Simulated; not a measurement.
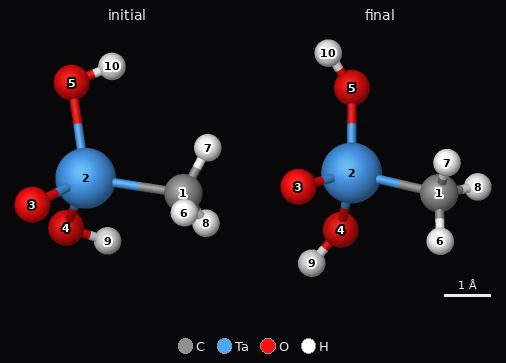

The structure of CH5O3Ta (coarse preliminary run) before (left) and after (right) a relaxation, at one scale.

The picture is a ball-and-stick view, seen at a tilt.

The start comes from a force field.

These are results of an electronic-structure code, RKS PBE-D4/def2-SVP, not measurements.

Input
```yaml
crystal:
  periodic: [false, false, false]
  atoms:
    - {symbol: C, position_ang: [-0.335800, -1.288000, -0.704200]}
    - {symbol: Ta, position_ang: [0.487100, 0.344700, 0.640900]}
    - {symbol: O, position_ang: [1.696700, -0.457800, 1.839900]}
    - {symbol: O, position_ang: [-1.005300, 1.291000, 1.739300]}
    - {symbol: O, position_ang: [1.500400, 1.802800, -0.556600]}
    - {symbol: H, position_ang: [0.049200, -2.214600, -0.456900]}
    - {symbol: H, position_ang: [-0.117700, -0.997800, -1.767500]}
    - {symbol: H, position_ang: [-1.446700, -1.258600, -0.591000]}
    - {symbol: H, position_ang: [-1.899800, 1.057400, 1.291700]}
    - {symbol: H, position_ang: [1.155000, 1.669700, -1.432500]}
basis:
  gaussian: {orbitals: def2-SVP}
hamiltonian: {xc: pbe, dispersion: d4}
relax: {f_tol: 0.03, max_steps: 200}
```

Launched with:
```bash
dft run in.yaml --threads 4 --pin off --events-out ev --progress --plain --max-ram 10444MiB
```

### What changed between the two?

The energy falls by 2.052 eV in 18 accepted moves (22 points after the start). The largest force component goes from 4 to 0.02 eV/Å. The line search rejected the trial steps at points 6, 11, 19, 21 of the run, counted from 0. The largest move after the best rigid fit is that of H9, 1.22 Å. By element the largest moves are H 1.22 Å, O 0.69 Å, Ta 0.38 Å, C 0.06 Å. Near-neighbour distances that change, for instance: Ta2–O5 2.142 → 1.922 Å, Ta2–O4 2.081 → 1.922 Å, Ta2–O3 1.883 → 1.742 Å, C1–Ta2 2.270 → 2.168 Å. Among the angles between lasting bonds that change: Ta2–O5–H10 104.4° → 131.2°, Ta2–O4–H9 106.9° → 131.4°, O4–Ta2–O5 109.0° → 115.4°. Among other motions, groups turn about Ta2–O5 by about 135°, Ta2–O4 by about 130°, C1–Ta2 by about 60°. Cost: 33 s on 4 threads of Arm Neoverse V2, with other jobs on the host.
